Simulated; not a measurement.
**AlN$_{3}$H$_{8}$: molecular dynamics (part 2 of 2)**

Continued. System: AlN$_{3}$H$_{8}$. Method: UKS r2SCAN/6-31G. It belongs to a series of runs on one base structure; here: dynamics from the start.

Geometry of the input (Å):
```
Al -0.1953  0.2631  0.2671
H  1.0430  -1.1019  1.0497
N  0.5428  1.8736  0.4019
N  -1.8860  -0.1873  0.5793
H  1.0475  -1.2234  0.0718
N  0.7903  -1.0620  -1.2404
H  1.4330  2.1339  -0.0011
H  0.2056  2.6449  0.9590
H  -2.6135  0.3988  0.9615
H  -2.2537  -1.1220  0.4651
H  1.5724  -0.7885  -1.8194
H  0.3139  -1.8295  -1.6944
```

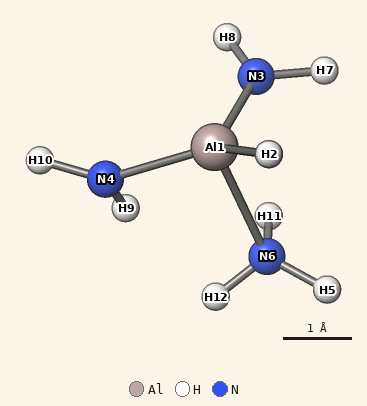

The geometry at step 122 of the log (ball-and-stick view, seen on its broad side; atoms are numbered from 1 in the order of the input).

Output, continued:
```
md step   106: t =    53.00 fs  T =   793.3 K  F+E_penalty+E_count = -11193.32188314 eV  E_kin = 1.025450 eV  conserved = -11192.29643345 eV  (26 SCF iters)
md step   107: t =    53.50 fs  T =   758.0 K  F+E_penalty+E_count = -11193.27566375 eV  E_kin = 0.979788 eV  conserved = -11192.29587535 eV  (27 SCF iters)
md step   108: t =    54.00 fs  T =   729.5 K  F+E_penalty+E_count = -11193.23844381 eV  E_kin = 0.942950 eV  conserved = -11192.29549363 eV  (26 SCF iters)
md step   109: t =    54.50 fs  T =   711.7 K  F+E_penalty+E_count = -11193.21539724 eV  E_kin = 0.919943 eV  conserved = -11192.29545467 eV  (25 SCF iters)
md step   110: t =    55.00 fs  T =   704.8 K  F+E_penalty+E_count = -11193.20681291 eV  E_kin = 0.911024 eV  conserved = -11192.29578884 eV  (25 SCF iters)
md step   111: t =    55.50 fs  T =   705.0 K  F+E_penalty+E_count = -11193.20765369 eV  E_kin = 0.911290 eV  conserved = -11192.29636334 eV  (26 SCF iters)
md step   112: t =    56.00 fs  T =   706.1 K  F+E_penalty+E_count = -11193.20959455 eV  E_kin = 0.912683 eV  conserved = -11192.29691142 eV  (26 SCF iters)
md step   113: t =    56.50 fs  T =   702.4 K  F+E_penalty+E_count = -11193.20503165 eV  E_kin = 0.907878 eV  conserved = -11192.29715344 eV  (26 SCF iters)
md step   114: t =    57.00 fs  T =   691.6 K  F+E_penalty+E_count = -11193.19103270 eV  E_kin = 0.893983 eV  conserved = -11192.29704948 eV  (25 SCF iters)
md step   115: t =    57.50 fs  T =   675.1 K  F+E_penalty+E_count = -11193.16960730 eV  E_kin = 0.872665 eV  conserved = -11192.29694180 eV  (25 SCF iters)
md step   116: t =    58.00 fs  T =   654.1 K  F+E_penalty+E_count = -11193.14271940 eV  E_kin = 0.845513 eV  conserved = -11192.29720626 eV  (26 SCF iters)
md step   117: t =    58.50 fs  T =   626.4 K  F+E_penalty+E_count = -11193.10727036 eV  E_kin = 0.809629 eV  conserved = -11192.29764100 eV  (26 SCF iters)
md step   118: t =    59.00 fs  T =   588.5 K  F+E_penalty+E_count = -11193.05820954 eV  E_kin = 0.760667 eV  conserved = -11192.29754210 eV  (25 SCF iters)
md step   119: t =    59.50 fs  T =   542.8 K  F+E_penalty+E_count = -11192.99825694 eV  E_kin = 0.701648 eV  conserved = -11192.29660857 eV  (26 SCF iters)
md step   120: t =    60.00 fs  T =   500.1 K  F+E_penalty+E_count = -11192.94188023 eV  E_kin = 0.646456 eV  conserved = -11192.29542375 eV  (26 SCF iters)
md step   121: t =    60.50 fs  T =   473.5 K  F+E_penalty+E_count = -11192.90689161 eV  E_kin = 0.612024 eV  conserved = -11192.29486722 eV  (26 SCF iters)
md step   122: t =    61.00 fs  T =   469.1 K  F+E_penalty+E_count = -11192.90162637 eV  E_kin = 0.606341 eV  conserved = -11192.29528518 eV  (26 SCF iters)
md step   123: t =    61.50 fs  T =   482.2 K  F+E_penalty+E_count = -11192.91955859 eV  E_kin = 0.623277 eV  conserved = -11192.29628132 eV  (25 SCF iters)
md step   124: t =    62.00 fs  T =   501.2 K  F+E_penalty+E_count = -11192.94496171 eV  E_kin = 0.647862 eV  conserved = -11192.29709974 eV  (27 SCF iters)
md step   125: t =    62.50 fs  T =   515.9 K  F+E_penalty+E_count = -11192.96404901 eV  E_kin = 0.666790 eV  conserved = -11192.29725948 eV  (27 SCF iters)
md step   126: t =    63.00 fs  T =   522.7 K  F+E_penalty+E_count = -11192.97249536 eV  E_kin = 0.675666 eV  conserved = -11192.29682973 eV  (26 SCF iters)
md step   127: t =    63.50 fs  T =   525.2 K  F+E_penalty+E_count = -11192.97506775 eV  E_kin = 0.678878 eV  conserved = -11192.29618971 eV  (26 SCF iters)
these checks for a lower state are left out or cut short: starts, cluster_reference, orbital_swaps, neighbouring_geometries, increment
847 factors; integrals over basis functions are off by at most 1.6e-4 eV
mean field evaluation 736: about -11192.9803 eV, gradient 4.3e-5 eV
mean field -11192.98028692 eV, -411.3344386698 hartree, gradient 4.3e-5 eV, S^2 0.000000; 0 other end points of the search recorded, 0 dependent functions left out
the calculation of the forces begins
reference -11192.98030227 eV, -411.3344392339 hartree; 21, 21 occupied and 35, 35 virtual orbitals, 847 factors
847 factors; integrals over basis functions are off by at most 1.6e-4 eV
mean field -11192.98028692 eV, -411.3344386698 hartree, gradient 4.3e-5 eV, S^2 0.000000; 1 other end points of the search recorded, 0 dependent functions left out
the calculation of the forces begins
reference -11192.98030227 eV, -411.3344392339 hartree; 21, 21 occupied and 35, 35 virtual orbitals, 847 factors
md step   128: t =    64.00 fs  T =   529.6 K  F+E_penalty+E_count = -11192.98028692 eV  E_kin = 0.684587 eV  conserved = -11192.29569985 eV  (28 SCF iters)
```

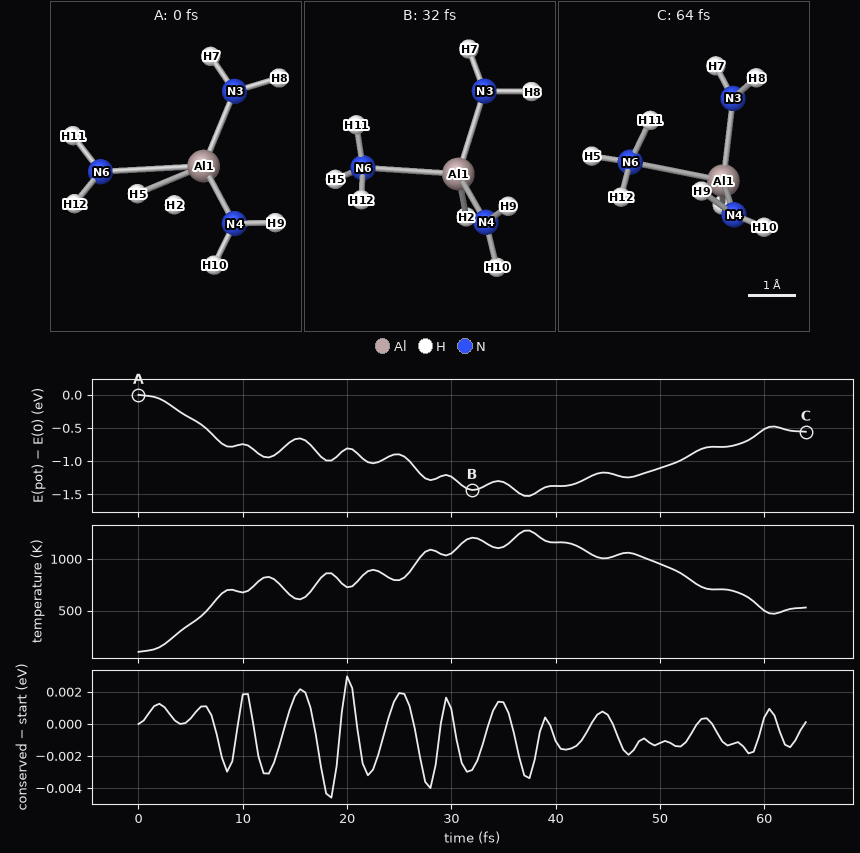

Frames of the molecular dynamics (ball-and-stick, seen at a tilt) above the curves, on which the letters mark them. The trajectory kept here has 129 frames over 64 fs. The temperature starts at 100 K, ranges from 100 to 1275 K and averages 919 K over the second half. The potential energy ends 0.555 eV below its first value. The conserved quantity stays within 0.0076 eV. After an unweighted best fit of the last frame on the first, the root-mean-square displacement is 1.08 Å, and H9 has moved furthest (1.95 Å).

```
Total energy: -11192.98030227 eV, -411.3344392339 hartree
Atom 0 at    -0.005621     0.033115     0.763070 Å, force     1.120418    -0.458498     0.226206 eV/Å
Atom 1 at     1.052676    -0.710344     1.920567 Å, force    -0.956089     0.492308    -0.774343 eV/Å
Atom 2 at     0.423799     1.654501     0.033303 Å, force     1.166221     0.839660    -0.406382 eV/Å
Atom 3 at    -1.715633    -0.134056     0.226499 Å, force    -0.228127    -0.405846    -0.441106 eV/Å
Atom 4 at     1.372159    -1.123065    -1.497137 Å, force    -1.143208     0.923157     0.173058 eV/Å
Atom 5 at     0.470704    -0.646015    -1.233507 Å, force    -0.648193    -0.413724    -0.821603 eV/Å
Atom 6 at     1.412309     1.893074    -0.101733 Å, force    -0.287905     0.298070     0.165706 eV/Å
Atom 7 at    -0.171264     2.434062    -0.221085 Å, force    -0.071981    -0.012048     0.408075 eV/Å
Atom 8 at    -1.587257    -0.020108    -0.765880 Å, force    -0.380926     0.049523    -0.717891 eV/Å
Atom 9 at    -2.653564     0.141633     0.375671 Å, force    -0.907340     0.006281     1.165850 eV/Å
Atom 10 at     0.338589     0.411907    -1.532219 Å, force     0.862778    -1.962297     0.675308 eV/Å
Atom 11 at    -0.365386    -1.234516    -1.533177 Å, force     1.474353     0.643415     0.347122 eV/Å
Dipole moment:     0.086793     0.030784    -0.820578 e Å
```

Trajectory as extended XYZ (Å, eV, eV/Å), 9 of the 129 frames kept, from step=0 to step=128:
```
12
Properties=species:S:1:pos:R:3:forces:R:3 step=0 time_fs=0.0 energy=-11192.42507 temperature=100.0
Al   -0.1953    0.2631    0.2671    1.2250  -1.5406  -1.1566
H     1.0430   -1.1019    1.0497   -0.5327   0.5686   0.4369
N     0.5428    1.8736    0.4019    0.2546   0.5565   0.0133
N    -1.8860   -0.1873    0.5793   -0.5256  -0.1711   0.1484
H     1.0475   -1.2234    0.0718    0.4940  -0.6918  -0.9184
N     0.7903   -1.0620   -1.2404   -0.7251   1.0894   1.7188
H     1.4330    2.1339   -0.0011    0.0344  -0.1676  -0.1299
H     0.2056    2.6449    0.9590   -0.2396  -0.0096   0.0914
H    -2.6135    0.3988    0.9615    0.0563   0.2694  -0.0118
H    -2.2537   -1.1220    0.4651    0.1434  -0.1249  -0.0703
H     1.5724   -0.7885   -1.8194    0.3017   0.4323  -0.0962
H     0.3139   -1.8295   -1.6944   -0.4866  -0.2107  -0.0256
12
Properties=species:S:1:pos:R:3:forces:R:3 step=16 time_fs=8.0 energy=-11193.15957 temperature=666.6
Al   -0.1826    0.2325    0.2584    1.5754  -0.9623   1.3702
H     0.8988   -0.9645    1.1422   -0.5838   0.5153   0.1922
N     0.5452    1.8884    0.4041   -0.5474  -0.2541  -0.4838
N    -1.8939   -0.1817    0.5649    0.6171  -0.3013  -0.7295
H     1.1866   -1.3804   -0.2891    0.3428  -0.2216  -0.1434
N     0.7813   -1.0358   -1.1874    0.3901   1.0602  -0.9012
H     1.3836    2.0724   -0.1214    0.2765   0.4768   0.0913
H     0.2243    2.6642    0.9724    0.1557  -0.1406  -0.2314
H    -2.5684    0.4296    0.9500   -0.8969   0.5593   0.2485
H    -2.2010   -1.1343    0.4861   -0.3557  -0.2437   0.1768
H     1.4890   -0.6613   -1.8623   -0.7884  -0.3961   0.6750
H     0.1961   -1.7423   -1.6198   -0.1852  -0.0920  -0.2648
12
Properties=species:S:1:pos:R:3:forces:R:3 step=32 time_fs=16.0 energy=-11193.11025 temperature=631.6
Al   -0.1382    0.1828    0.2730   -0.0853   0.6099   1.8585
H     0.5436   -0.6698    1.3812    0.7863  -1.0171   0.7468
N     0.5413    1.8934    0.3758   -0.2236   0.3971  -0.6325
N    -1.9132   -0.1762    0.5360    0.6337  -0.5860  -1.0829
H     1.4922   -1.6807   -0.6410   -2.3086   2.1450  -1.1253
N     0.7551   -0.9870   -1.1448    2.8199  -1.1105  -1.1644
H     1.3551    2.1901   -0.1446    0.2096  -0.0086  -0.1670
H     0.2418    2.6843    0.9522   -0.2096  -0.6442  -0.1932
H    -2.6079    0.4488    0.8506   -0.8857   1.0518   0.0854
H    -2.2627   -1.1218    0.6064    0.1125  -0.1914   0.1228
H     1.3102   -0.4883   -1.9305   -1.0841  -0.7916   1.3882
H     0.0361   -1.5730   -1.6046    0.2349   0.1455   0.1636
12
Properties=species:S:1:pos:R:3:forces:R:3 step=48 time_fs=24.0 energy=-11193.35442 temperature=819.3
Al   -0.0889    0.1391    0.3381   -0.1481   0.0411   3.3344
H     0.4618   -0.7330    1.7991    0.0024   0.2008  -1.2162
N     0.5379    1.8962    0.3048   -0.8736  -0.5021  -0.0628
N    -1.9412   -0.1679    0.4772    1.2226  -0.4139  -0.6933
H     1.5145   -1.7171   -0.9337   -2.1678   2.3793  -0.4694
N     0.7411   -0.9454   -1.1514    1.3390  -0.9570  -0.7577
H     1.3303    2.2978   -0.1675    0.1485   0.0827  -0.0906
H     0.1031    2.5656    0.9543    0.3350  -0.3853  -0.4818
H    -2.6444    0.5401    0.5685   -0.3903   0.3150  -0.2501
H    -2.2688   -1.0740    0.8165    0.1183   0.3894   0.0492
H     1.0336   -0.2719   -1.8947    0.3505  -0.6523   0.5872
H    -0.1118   -1.3814   -1.5201    0.0637  -0.4976   0.0511
12
Properties=species:S:1:pos:R:3:forces:R:3 step=64 time_fs=32.0 energy=-11193.85810 temperature=1206.4
Al   -0.0442    0.0997    0.4687   -0.9729   1.0926  -0.2456
H     0.4447   -0.7792    1.6675    0.4134  -0.5882   0.4879
N     0.5161    1.8688    0.2127   -0.7831  -0.8660   0.5191
N    -1.9350   -0.1539    0.3910    1.2733  -0.1484   0.3248
H     1.4690   -1.5659   -1.0556   -0.8485   0.6978   0.0157
N     0.6938   -0.8865   -1.2007    1.1147  -1.4040   2.2314
H     1.2894    2.3732   -0.1915    0.0913  -0.1432  -0.0518
H     0.0008    2.4453    0.8834    0.2638   0.2949  -0.3618
H    -2.6349    0.5419    0.1160    0.2581  -0.5746   0.1500
H    -2.2622   -0.8620    1.0723   -0.1768   0.7473  -0.6252
H     0.9600   -0.1635   -1.7993    0.2998   1.3712  -1.6459
H    -0.1693   -1.3411   -1.4013   -0.9330  -0.4795  -0.7987
12
Properties=species:S:1:pos:R:3:forces:R:3 step=80 time_fs=40.0 energy=-11193.79677 temperature=1160.4
Al   -0.0189    0.0800    0.5989   -0.4771  -0.2767  -1.4730
H     0.6169   -1.0700    1.6566   -0.2444   0.6566  -0.2745
N     0.4698    1.8085    0.1350    0.1278   0.2898   0.6535
N    -1.8681   -0.1395    0.3115   -0.5926   0.1724   0.8272
H     1.3874   -1.4073   -1.1110    2.0764  -1.7444   0.4002
N     0.6356   -0.8139   -1.2296   -2.2877   0.0047   1.5827
H     1.2775    2.3057   -0.2328    0.2031  -0.6525  -0.1050
H    -0.0306    2.5094    0.6772   -0.3670   0.0841  -0.0381
H    -2.5357    0.3388   -0.3354    1.1576  -0.3491   0.6690
H    -2.4033   -0.4354    1.1512    0.2571  -0.0443  -0.7678
H     0.8187   -0.1267   -1.8804    0.6973   2.3069  -1.6698
H    -0.1882   -1.3065   -1.5344   -0.5505  -0.4474   0.1956
12
Properties=species:S:1:pos:R:3:forces:R:3 step=96 time_fs=48.0 energy=-11193.63154 temperature=1032.5
Al   -0.0071    0.0593    0.6926   -0.3371  -0.2427  -1.8763
H     0.7256   -1.1095    1.6350   -0.1402   0.6802  -0.0854
N     0.4216    1.7570    0.0892    0.9420  -0.8464   0.3232
N    -1.7901   -0.1279    0.2735   -0.5264   0.0614  -0.2859
H     1.3371   -1.3049   -1.1794    2.8212  -1.8932   0.2862
N     0.5691   -0.7356   -1.2467   -3.1042   0.5290  -0.4399
H     1.3454    1.9580   -0.3005   -0.3403   0.4709   0.2887
H    -0.1221    2.5613    0.3490    0.0642   0.4203  -0.0427
H    -2.1124    0.1310   -0.6883    0.2971  -0.1203   1.3599
H    -2.5419   -0.0838    0.9567   -0.1341  -0.2213  -0.3396
H     0.7337    0.0135   -1.9165   -0.1761   0.2354   0.2313
H    -0.2286   -1.3382   -1.5720    0.6339   0.9268   0.5805
12
Properties=species:S:1:pos:R:3:forces:R:3 step=112 time_fs=56.0 energy=-11193.20960 temperature=706.1
Al   -0.0061    0.0386    0.7425   -0.1743   0.8063  -1.4961
H     0.8497   -0.8799    1.6739    0.3210  -0.2070   0.5356
N     0.3960    1.6953    0.0643    1.8355   0.3190  -0.3126
N    -1.7298   -0.1227    0.2583   -0.5101  -0.5385  -0.8387
H     1.3732   -1.2085   -1.2764    0.2339  -0.3485  -0.2829
N     0.5126   -0.6799   -1.2540   -1.4214   0.4015  -0.5692
H     1.3652    1.8295   -0.2631   -0.2397   0.2025   0.3188
H    -0.0814    2.5742   -0.0433   -0.4930   0.0415   0.3984
H    -1.6783   -0.0051   -0.7599   -0.5986   0.2040   0.2937
H    -2.6514    0.1081    0.5643   -0.3902  -0.1182   0.5601
H     0.5908    0.2544   -1.7966   -0.4614  -1.9532   1.2226
H    -0.3531   -1.2805   -1.4895    1.8983   1.1906   0.1703
12
Properties=species:S:1:pos:R:3:forces:R:3 step=128 time_fs=64.0 energy=-11192.98029 temperature=529.6
Al   -0.0056    0.0331    0.7631    1.1204  -0.4585   0.2262
H     1.0527   -0.7103    1.9206   -0.9561   0.4923  -0.7743
N     0.4238    1.6545    0.0333    1.1662   0.8397  -0.4064
N    -1.7156   -0.1341    0.2265   -0.2281  -0.4058  -0.4411
H     1.3722   -1.1231   -1.4971   -1.1432   0.9232   0.1731
N     0.4707   -0.6460   -1.2335   -0.6482  -0.4137  -0.8216
H     1.4123    1.8931   -0.1017   -0.2879   0.2981   0.1657
H    -0.1713    2.4341   -0.2211   -0.0720  -0.0120   0.4081
H    -1.5873   -0.0201   -0.7659   -0.3809   0.0495  -0.7179
H    -2.6536    0.1416    0.3757   -0.9073   0.0063   1.1658
H     0.3386    0.4119   -1.5322    0.8628  -1.9623   0.6753
H    -0.3654   -1.2345   -1.5332    1.4744   0.6434   0.3471
```

Key numbers:

- outcome: finished
- mean temperature over the second half: 919 K
- trajectory: 128 steps, 64 fs
- ensemble: nve
- temperature in the input: 100.0 K
- time step: 0.5 fs
- potential energy (last step): −11192.9803 eV
- mean-field energy (last step): −11192.9803 eV
- largest force (length of the vector) (last step): 2.247 eV/Å
- hardware: 1 thread of Arm Neoverse V1, 24 GiB of memory available, shared host
- wall time: 17 min
- peak memory: 0.19 GiB

So short a trajectory is not equilibrated.
